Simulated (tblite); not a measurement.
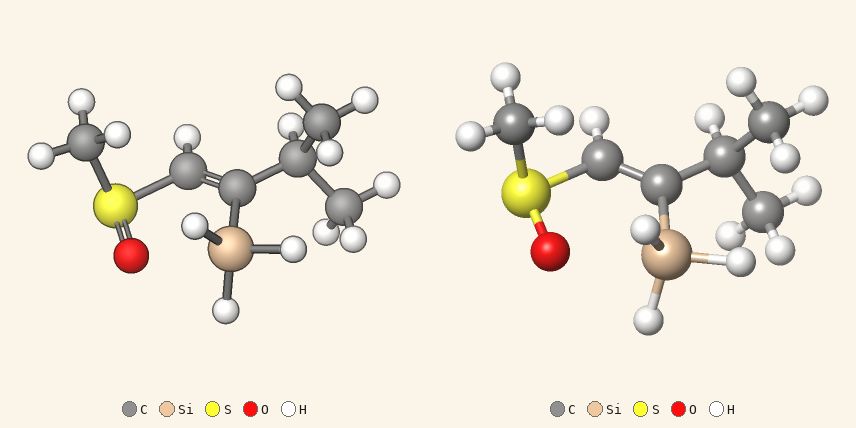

The same structure drawn twice, from different directions.

The geometry was computed by an optimisation with GFN2-xTB. A GFN2-xTB frequency run at this geometry shows a minimum.

Description:

Formula C6H14OSSi. SMILES: `CC(C)/C([SiH3])=C/[S@](C)=O`. It has no ring. Among its groups: alkene, sulfoxide, Si–H bond. The point group is C1. Coordination, clear cases only: 4 C tetrahedral; 2 C trigonal planar; 1 S trigonal pyramidal.

Cost: the GFN2-xTB harmonic vibrations run behind this (23 atoms in its input) needed 2.1 s of wall time on one thread of Arm Neoverse N1, with a peak memory of 0.18 GiB. The host was shared with other jobs.
